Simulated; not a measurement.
## Run report: K8Nb7TaO24, geometry relaxation (part 1 of 2)

- system: K8Nb7TaO24 (40 atoms in the cell)
- method: DFT, PBEsol, PAW, plane waves

The structure was built on a prototype by a generator; it need not be a known phase.

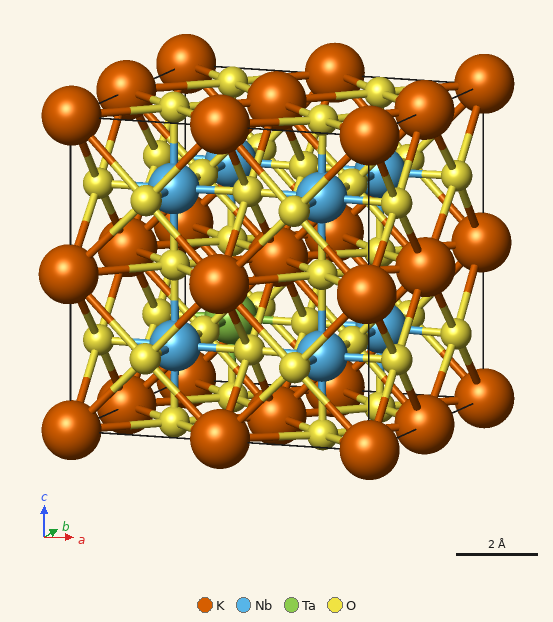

Figure 1. The structure as given in the input (ball-and-stick view of the cell of the calculation, seen slightly off an axis). An atom can appear more than once, as a periodic image.

Summary

```json
{"quantity": "outcome", "value": "converged"}
{"quantity": "space group (tolerance 0.01 Å)", "value": "P1 (1) → R3m (160)"}
{"quantity": "electrons treated", "value": "320"}
{"quantity": "free energy", "value": "−66906.5906 eV"}
{"quantity": "Fermi energy", "value": "9.580 eV"}
{"quantity": "pressure", "value": "0.04 GPa"}
{"quantity": "largest force (length of the vector) at the end", "value": "0.023 eV/Å"}
{"quantity": "final cell", "value": "a = 8.002 Å, b = 8.002 Å, c = 8.002 Å, α = 90.00°, β = 90.00°, γ = 90.00°"}
{"quantity": "hardware", "value": "1 × NVIDIA H100 80GB HBM3, 4 threads of AMD EPYC, 65 GiB of memory available, shared host"}
{"quantity": "wall time", "value": "17 s (CPU time 18 s)"}
{"quantity": "peak memory", "value": "1.3 GiB"}
```

Notes

Spin–orbit coupling is left out, which matters for Ta. The k-point mesh is coarse for a cell of this size, so the results may not be converged.

Input file
```yaml
crystal:
  lattice:
    - [7.972710, 0.000000, 0.000000]
    - [0.000000, 7.972710, 0.000000]
    - [0.000000, 0.000000, 7.972710]
  atoms:
    - { symbol: K, position: [0.003252, 0.000533, 0.002343] }
    - { symbol: K, position: [0.995273, 0.996130, 0.498090] }
    - { symbol: K, position: [0.993332, 0.504050, 0.000281] }
    - { symbol: K, position: [0.998498, 0.499873, 0.501435] }
    - { symbol: K, position: [0.501117, 0.001834, 0.005499] }
    - { symbol: K, position: [0.500281, 0.996065, 0.499102] }
    - { symbol: K, position: [0.500248, 0.496185, 0.998230] }
    - { symbol: K, position: [0.503245, 0.501885, 0.502302] }
    - { symbol: Nb, position: [0.255188, 0.248881, 0.246868] }
    - { symbol: Nb, position: [0.250518, 0.248038, 0.746012] }
    - { symbol: Nb, position: [0.249086, 0.749397, 0.749176] }
    - { symbol: Nb, position: [0.746980, 0.250251, 0.244524] }
    - { symbol: Nb, position: [0.747065, 0.247052, 0.748706] }
    - { symbol: Nb, position: [0.751281, 0.755309, 0.252114] }
    - { symbol: Nb, position: [0.749728, 0.749598, 0.747100] }
    - { symbol: Ta, position: [0.249259, 0.750817, 0.252543] }
    - { symbol: O, position: [0.249614, 0.254562, 0.002718] }
    - { symbol: O, position: [0.252059, 0.249974, 0.502910] }
    - { symbol: O, position: [0.254084, 0.752063, 0.000877] }
    - { symbol: O, position: [0.252337, 0.751920, 0.498107] }
    - { symbol: O, position: [0.750200, 0.248190, 0.994729] }
    - { symbol: O, position: [0.747032, 0.250506, 0.503748] }
    - { symbol: O, position: [0.748204, 0.751223, 0.999421] }
    - { symbol: O, position: [0.749721, 0.748784, 0.492422] }
    - { symbol: O, position: [0.998332, 0.250413, 0.248323] }
    - { symbol: O, position: [0.998826, 0.247636, 0.746488] }
    - { symbol: O, position: [0.004812, 0.749606, 0.248568] }
    - { symbol: O, position: [0.006367, 0.751113, 0.751140] }
    - { symbol: O, position: [0.503671, 0.252497, 0.247597] }
    - { symbol: O, position: [0.501059, 0.247338, 0.751822] }
    - { symbol: O, position: [0.502722, 0.752658, 0.251617] }
    - { symbol: O, position: [0.495604, 0.751882, 0.747980] }
    - { symbol: O, position: [0.250235, 0.001299, 0.244751] }
    - { symbol: O, position: [0.254583, 0.997771, 0.748504] }
    - { symbol: O, position: [0.254940, 0.501657, 0.250514] }
    - { symbol: O, position: [0.250595, 0.499294, 0.748914] }
    - { symbol: O, position: [0.752680, 0.998491, 0.249054] }
    - { symbol: O, position: [0.750589, 0.999350, 0.745781] }
    - { symbol: O, position: [0.752436, 0.502630, 0.249113] }
    - { symbol: O, position: [0.751759, 0.500923, 0.749985] }
  symmetry: { detect: false }
kpoints:
  mp_grid: { grid: [1, 1, 1], shift: [0.25, 0.25, 0.25] }
hamiltonian:
  xc: pbesol
scf:
  occupations: { method: fermi_dirac, width: 0.01 }
relax:
  f_tol: 0.03
  max_steps: 80
  escape_saddle: false
  adjacent_minimum: "off"
  cell: { fix: [shape] }
output:
  forces: true
  eigenvalues: true
  populations: true
  write_density: true
  write_potential: true
  elf: true
  volumetric_format: npy
```

Command:
```bash
dft run in.yaml --threads 4 --pin off --max-ram 61750MiB --runs-dir r --events-out ev --progress --plain --backend cuda --devices 0, --max-vram 37GiB
```

Log
```
Pseudopotentials: kind: paw
Functional definition: PBEsol
  exchange = pbesol_x
  correlation = pbesol_c
Crystal: 40 atoms, lattice volume = 506.778 Å³
Basis set: ecut = 420 eV, 9843 PW (Γ), exchange–correlation on 108×108×108 points (8 copies of the dense FFT grid, shifted against one another)
Bands: 200, of which v1, the nominal top of the filled ones, is band 160 counted from 1 (159 counted from 0)
Symmetry: 1 space group operations
k-points: 1
Non-local potential: K, projectors of the file, l = 0: 3, l = 1: 2, l = 2: 2
Non-local potential: Nb, projectors of the file, l = 0: 3, l = 1: 2, l = 2: 2, l = 3: 1
Non-local potential: Ta, projectors of the file, l = 0: 3, l = 1: 2, l = 2: 2, l = 3: 1
Non-local potential: O, projectors of the file, l = 0: 2, l = 1: 2, l = 2: 1
PAW form: soft (Blöchl's): semilocal exchange-correlation on the pseudo side does not see the compensation charge
PAW frozen core: K, regenerated for the run's functional, and the local potential with it (the file was generated under x = pbe(κ = 0.804, μ = 0.2195149727645171), c = pbe(β = 0.06672455060314922))
PAW frozen core: Nb, regenerated for the run's functional, and the local potential with it (the file was generated under x = pbe(κ = 0.804, μ = 0.2195149727645171), c = pbe(β = 0.06672455060314922))
PAW frozen core: Ta, regenerated for the run's functional, and the local potential with it (the file was generated under x = pbe(κ = 0.804, μ = 0.2195149727645171), c = pbe(β = 0.06672455060314922))
PAW frozen core: O, regenerated for the run's functional, and the local potential with it (the file was generated under x = pbe(κ = 0.804, μ = 0.2195149727645171), c = pbe(β = 0.06672455060314922))
PAW one-centre angular grid: K, 110 points (default); XC on 64 Gauss nodes
PAW one-centre angular grid: Nb, 590 points (default); XC on 64 Gauss nodes
PAW one-centre angular grid: Ta, 590 points (default); XC on 64 Gauss nodes
PAW one-centre angular grid: O, 110 points (default); XC on 64 Gauss nodes
Initial density: superposition of atomic densities (neutral atoms: chi_scale 0, normalization atom), corrected by the library's trained network
Initial wavefunctions: pseudopotential atomic-orbital guess
Functional: x = pbesol(κ = 0.804, μ = 0.12345679012345678), c = pbesol(β = 0.046)
SCF iter   1: F=—  HF=-66906.313124 eV  |F-HF|=—  |Δ(HF+E_count)|=         —  Δρ=1.74e-2  dr2=1.32e0  ethr=1.77e-3  ⟨swp⟩=6.0  Hψ=781  notcnv=0  defer=18
preconditioner: auto → Resta (q_TF=auto, 2.527 Å⁻¹)  ε∞=5.3  [insulator: Δε(μ)=2.273 eV  Ē_g=12.274 eV  σ=0.010 eV  W_gap=1.00  n_scr=146 (ndim 8)  ℏωp=25.6 eV  f_vac=0.015  D(μ)=0.00/eV (n_scr^D=0)  ε∞_Penn≈5.3]
SCF iter   2: F=—  HF=-66906.053102 eV  |F-HF|=—  |Δ(HF+E_count)|=   2.60e-1  Δρ=5.80e-3  dr2=1.60e-1  ethr=4.12e-4  ⟨swp⟩=2.0  Hψ=344  notcnv=0  defer=34
SCF iter   3: F=—  HF=-66906.023532 eV  |F-HF|=—  |Δ(HF+E_count)|=   2.96e-2  Δρ=1.67e-3  dr2=1.15e-2  ethr=4.99e-5  ⟨swp⟩=2.0  Hψ=244  notcnv=0  defer=34
SCF iter   4: F=—  HF=-66906.022889 eV  |F-HF|=—  |Δ(HF+E_count)|=   6.43e-4  Δρ=6.17e-4  dr2=1.76e-3  ethr=3.60e-6  ⟨swp⟩=2.0  Hψ=321  notcnv=0  defer=34
SCF iter   5: F=—  HF=-66906.023172 eV  |F-HF|=—  |Δ(HF+E_count)|=   2.83e-4  Δρ=2.44e-4  dr2=2.73e-4  ethr=5.51e-7  ⟨swp⟩=2.0  Hψ=286  notcnv=0  defer=34
SCF iter   6: F=—  HF=-66906.021881 eV  |F-HF|=—  |Δ(HF+E_count)|=   1.29e-3  Δρ=6.83e-5  dr2=2.61e-5  ethr=8.52e-8  ⟨swp⟩=2.0  Hψ=272  notcnv=0  defer=34
SCF iter   7: F=—  HF=-66906.026321 eV  |F-HF|=—  |Δ(HF+E_count)|=   4.44e-3  Δρ=4.27e-5  dr2=9.15e-6  ethr=8.17e-9  ⟨swp⟩=2.0  Hψ=325  notcnv=0  defer=34
SCF iter   8: F=—  HF=-66906.026322 eV  |F-HF|=—  |Δ(HF+E_count)|=   1.03e-6  Δρ=1.61e-5  dr2=1.28e-6  ethr=2.86e-9  ⟨swp⟩=2.0  Hψ=276  notcnv=0  defer=34
SCF iter   9: F=—  HF=-66906.026323 eV  |F-HF|=—  |Δ(HF+E_count)|=   4.08e-7  Δρ=4.90e-6  dr2=1.21e-7  ethr=4.00e-10  ⟨swp⟩=2.0  Hψ=266  notcnv=0  defer=34
SCF iter  10: F=-66906.026323 eV  HF=-66906.026323 eV  |F-HF|=3.12e-8  |Δ(HF+E_count)|=   1.47e-8  Δρ=3.21e-6  dr2=4.54e-8  ethr=3.13e-11  ⟨swp⟩=18.0  Hψ=2034  notcnv=0
SCF 1 converged in 10 iterations: F = -66906.026323 eV  dr2 = 4.54e-8
  greatest PAW one-centre occupation: 1.000 electrons in one spin orbital (limit 2), on the Ta atom at site 15 (counted from 0), in its partial waves of l = 0
relax step   1: F+E_penalty+E_count = -66906.02632256 eV  Δ(F+E_penalty+E_count) = +0.000e0 eV  max|allowed force component| = 1.470e0 eV/Å  Δτ_max = 0.0000 Å  P = +0.399 GPa  Ω = 506.778 Å³  fix = [alpha, beta, gamma, b/a, c/a]  reactions: b/a -0.267, c/a +0.181 GPa; alpha +0.567, beta +0.556, gamma +0.551 GPa/rad  (10 SCF iters, dr2 threshold 1.00e-7 eV, accepted)
Crystal: 40 atoms, lattice volume = 506.812 Å³
Initial density: handed on by an earlier stage of this run
Initial wavefunctions: those handed on with the density
iter 1 solved again at ethr=4.06e-4 eV; its pass at ethr=3.10e-3 eV (dr2=1.30e0 eV) is discarded
SCF iter   1: F=—  HF=-66906.530492 eV  |F-HF|=—  |Δ(HF+E_count)|=         —  Δρ=1.24e-2  dr2=1.32e0  ethr=4.06e-4  ⟨swp⟩=5.0  Hψ=828  notcnv=0
preconditioner: auto → Resta (q_TF=auto, 2.527 Å⁻¹)  ε∞=5.3  [insulator: Δε(μ)=2.338 eV  Ē_g=12.391 eV  σ=0.010 eV  W_gap=1.00  n_scr=146 (ndim 8)  ℏωp=25.6 eV  f_vac=0.012  D(μ)=0.00/eV (n_scr^D=0)  ε∞_Penn≈5.3]
SCF iter   2: F=—  HF=-66906.243908 eV  |F-HF|=—  |Δ(HF+E_count)|=   2.87e-1  Δρ=5.85e-3  dr2=2.29e-1  ethr=4.06e-4  ⟨swp⟩=4.0  Hψ=353  notcnv=0
SCF iter   3: F=—  HF=-66906.187685 eV  |F-HF|=—  |Δ(HF+E_count)|=   5.62e-2  Δρ=3.23e-3  dr2=8.27e-2  ethr=7.16e-5  ⟨swp⟩=5.0  Hψ=355  notcnv=0
SCF iter   4: F=—  HF=-66906.168630 eV  |F-HF|=—  |Δ(HF+E_count)|=   1.91e-2  Δρ=1.03e-3  dr2=6.21e-3  ethr=2.59e-5  ⟨swp⟩=2.0  Hψ=330  notcnv=0  defer=34
SCF iter   5: F=—  HF=-66906.168232 eV  |F-HF|=—  |Δ(HF+E_count)|=   3.98e-4  Δρ=4.87e-4  dr2=1.17e-3  ethr=1.94e-6  ⟨swp⟩=2.0  Hψ=299  notcnv=0  defer=34
SCF iter   6: F=—  HF=-66906.172143 eV  |F-HF|=—  |Δ(HF+E_count)|=   3.91e-3  Δρ=2.26e-4  dr2=2.18e-4  ethr=3.65e-7  ⟨swp⟩=2.0  Hψ=286  notcnv=0  defer=34
SCF iter   7: F=—  HF=-66906.172190 eV  |F-HF|=—  |Δ(HF+E_count)|=   4.66e-5  Δρ=6.65e-5  dr2=2.36e-5  ethr=6.82e-8  ⟨swp⟩=2.0  Hψ=268  notcnv=0  defer=34
relax step   2: F+E_penalty+E_count = -66906.17220696 eV  Δ(F+E_penalty+E_count) = -1.459e-1 eV  max|allowed force component| = 5.230e-1 eV/Å  Δτ_max = 0.1955 Å  P = +0.208 GPa  Ω = 506.812 Å³  energy of the carried Pulay correction = -1.259e-4 eV  fix = [alpha, beta, gamma, b/a, c/a]  reactions: b/a -0.095, c/a +0.123 GPa; alpha +0.501, beta +0.531, gamma +0.538 GPa/rad  (8 SCF iters, dr2 thresho
Crystal: 40 atoms, lattice volume = 508.589 Å³
preconditioner: auto → Resta (q_TF=auto, 2.526 Å⁻¹)  ε∞=5.2  [insulator: Δε(μ)=2.645 eV  Ē_g=12.412 eV  σ=0.010 eV  W_gap=1.00  n_scr=146 (ndim 8)  ℏωp=25.5 eV  f_vac=0.012  D(μ)=0.00/eV (n_scr^D=0)  ε∞_Penn≈5.2]
relax step   3: F+E_penalty+E_count = -66906.32111675 eV  Δ(F+E_penalty+E_count) = -1.489e-1 eV  max|allowed force component| = 1.103e0 eV/Å  Δτ_max = 0.1403 Å  P = +0.679 GPa  Ω = 508.589 Å³  energy of the carried Pulay correction = -6.734e-3 eV  fix = [alpha, beta, gamma, b/a, c/a]  reactions: b/a -0.590, c/a +0.836 GPa; alpha +0.425, beta +0.328, gamma +0.401 GPa/rad  (8 SCF iters, dr2 threshol
Crystal: 40 atoms, lattice volume = 504.789 Å³
preconditioner: auto → Resta (q_TF=auto, 2.529 Å⁻¹)  ε∞=5.2  [insulator: Δε(μ)=2.747 eV  Ē_g=12.500 eV  σ=0.010 eV  W_gap=1.00  n_scr=146 (ndim 8)  ℏωp=25.6 eV  f_vac=0.011  D(μ)=0.00/eV (n_scr^D=0)  ε∞_Penn≈5.2]
relax step   4: F+E_penalty+E_count = -66906.39523322 eV  Δ(F+E_penalty+E_count) = -7.412e-2 eV  max|allowed force component| = 5.364e-1 eV/Å  Δτ_max = 0.0372 Å  P = +1.818 GPa  Ω = 504.789 Å³  energy of the carried Pulay correction = +7.425e-3 eV  fix = [alpha, beta, gamma, b/a, c/a]  reactions: b/a -0.388, c/a +0.475 GPa; alpha +0.460, beta +0.391, gamma +0.435 GPa/rad  (6 SCF iters, dr2 thresho
Crystal: 40 atoms, lattice volume = 511.861 Å³
Basis set: ecut = 420 eV, 9939 PW (Γ), exchange–correlation on 108×108×108 points (8 copies of the dense FFT grid, shifted against one another)
preconditioner: auto → Resta (q_TF=auto, 2.523 Å⁻¹)  ε∞=5.2  [insulator: Δε(μ)=2.603 eV  Ē_g=12.356 eV  σ=0.010 eV  W_gap=1.00  n_scr=146 (ndim 8)  ℏωp=25.4 eV  f_vac=0.015  D(μ)=0.00/eV (n_scr^D=0)  ε∞_Penn≈5.2]
relax step   5: F+E_penalty+E_count = -66906.41758158 eV  Δ(F+E_penalty+E_count) = -2.235e-2 eV  max|allowed force component| = 2.601e-1 eV/Å  Δτ_max = 0.0488 Å  P = -1.203 GPa  Ω = 511.861 Å³  energy of the carried Pulay correction = -1.884e-2 eV  fix = [alpha, beta, gamma, b/a, c/a]  reactions: b/a -0.187, c/a +0.189 GPa; alpha +0.463, beta +0.417, gamma +0.441 GPa/rad  (7 SCF iters, dr2 thresho
Crystal: 40 atoms, lattice volume = 513.865 Å³
Basis set: ecut = 420 eV, 10059 PW (Γ), exchange–correlation on 108×108×108 points (8 copies of the dense FFT grid, shifted against one another)
preconditioner: auto → Resta (q_TF=auto, 2.521 Å⁻¹)  ε∞=5.2  [insulator: Δε(μ)=2.755 eV  Ē_g=12.360 eV  σ=0.010 eV  W_gap=1.00  n_scr=146 (ndim 8)  ℏωp=25.4 eV  f_vac=0.014  D(μ)=0.00/eV (n_scr^D=0)  ε∞_Penn≈5.2]
relax step   6: F+E_penalty+E_count = -66906.49404341 eV  Δ(F+E_penalty+E_count) = -7.646e-2 eV  max|allowed force component| = 2.377e-1 eV/Å  Δτ_max = 0.0894 Å  P = -1.176 GPa  Ω = 513.865 Å³  energy of the carried Pulay correction = -2.622e-2 eV  fix = [alpha, beta, gamma, b/a, c/a]  reactions: b/a -0.165, c/a -0.019 GPa; alpha +0.300, beta +0.278, gamma +0.286 GPa/rad  (7 SCF iters, dr2 thresho
Crystal: 40 atoms, lattice volume = 510.936 Å³
preconditioner: auto → Resta (q_TF=auto, 2.524 Å⁻¹)  ε∞=5.2  [insulator: Δε(μ)=2.828 eV  Ē_g=12.441 eV  σ=0.010 eV  W_gap=1.00  n_scr=146 (ndim 8)  ℏωp=25.4 eV  f_vac=0.013  D(μ)=0.00/eV (n_scr^D=0)  ε∞_Penn≈5.2]
relax step   7: F+E_penalty+E_count = -66906.53045270 eV  Δ(F+E_penalty+E_count) = -3.641e-2 eV  max|allowed force component| = 1.892e-1 eV/Å  Δτ_max = 0.0185 Å  P = +0.060 GPa  Ω = 510.936 Å³  energy of the carried Pulay correction = -1.542e-2 eV  fix = [alpha, beta, gamma, b/a, c/a]  reactions: b/a -0.146, c/a -0.083 GPa; alpha +0.315, beta +0.284, gamma +0.290 GPa/rad  (6 SCF iters, dr2 thresho
Crystal: 40 atoms, lattice volume = 513.329 Å³
preconditioner: auto → Resta (q_TF=auto, 2.522 Å⁻¹)  ε∞=5.2  [insulator: Δε(μ)=3.008 eV  Ē_g=12.437 eV  σ=0.010 eV  W_gap=1.00  n_scr=146 (ndim 8)  ℏωp=25.4 eV  f_vac=0.013  D(μ)=0.00/eV (n_scr^D=0)  ε∞_Penn≈5.2]
relax step   8: F+E_penalty+E_count = -66906.55684616 eV  Δ(F+E_penalty+E_count) = -2.639e-2 eV  max|allowed force component| = 5.673e-2 eV/Å  Δτ_max = 0.0685 Å  P = -0.131 GPa  Ω = 513.329 Å³  energy of the carried Pulay correction = -2.425e-2 eV  fix = [alpha, beta, gamma, b/a, c/a]  reactions: b/a +0.049, c/a +0.048 GPa; alpha +0.171, beta +0.180, gamma +0.180 GPa/rad  (7 SCF iters, dr2 thresho
Crystal: 40 atoms, lattice volume = 512.423 Å³
iter 1 solved again at ethr=1.26e-6 eV; its pass at ethr=3.10e-3 eV (dr2=4.04e-3 eV) is discarded
SCF iter   1: F=—  HF=-66906.560686 eV  |F-HF|=—  |Δ(HF+E_count)|=         —  Δρ=1.03e-3  dr2=4.22e-3  ethr=1.26e-6  ⟨swp⟩=7.0  Hψ=699  notcnv=0
preconditioner: auto → Resta (q_TF=auto, 2.522 Å⁻¹)  ε∞=5.2  [insulator: Δε(μ)=3.008 eV  Ē_g=12.462 eV  σ=0.010 eV  W_gap=1.00  n_scr=146 (ndim 8)  ℏωp=25.4 eV  f_vac=0.013  D(μ)=0.00/eV (n_scr^D=0)  ε∞_Penn≈5.2]
SCF iter   2: F=—  HF=-66906.560480 eV  |F-HF|=—  |Δ(HF+E_count)|=   2.05e-4  Δρ=5.24e-4  dr2=7.62e-4  ethr=1.26e-6  ⟨swp⟩=2.0  Hψ=307  notcnv=0
SCF iter   3: F=—  HF=-66906.559808 eV  |F-HF|=—  |Δ(HF+E_count)|=   6.73e-4  Δρ=2.41e-4  dr2=2.04e-4  ethr=2.38e-7  ⟨swp⟩=2.0  Hψ=269  notcnv=0
SCF iter   4: F=—  HF=-66906.559781 eV  |F-HF|=—  |Δ(HF+E_count)|=   2.70e-5  Δρ=4.60e-5  dr2=9.68e-6  ethr=6.37e-8  ⟨swp⟩=3.0  Hψ=395  notcnv=0
SCF iter   5: F=—  HF=-66906.563802 eV  |F-HF|=—  |Δ(HF+E_count)|=   4.02e-3  Δρ=2.63e-5  dr2=3.24e-6  ethr=3.03e-9  ⟨swp⟩=2.0  Hψ=360  notcnv=0
SCF iter   6: F=—  HF=-66906.563801 eV  |F-HF|=—  |Δ(HF+E_count)|=   4.17e-7  Δρ=1.11e-5  dr2=4.78e-7  ethr=1.01e-9  ⟨swp⟩=2.0  Hψ=308  notcnv=0
SCF iter   7: F=-66906.563801 eV  HF=-66906.563801 eV  |F-HF|=2.43e-8  |Δ(HF+E_count)|=   1.68e-8  Δρ=2.82e-6  dr2=5.04e-8  ethr=6.29e-11  ⟨swp⟩=25.0  Hψ=1514  notcnv=0
SCF 9 converged in 7 iterations: F = -66906.563801 eV  dr2 = 5.04e-8
```
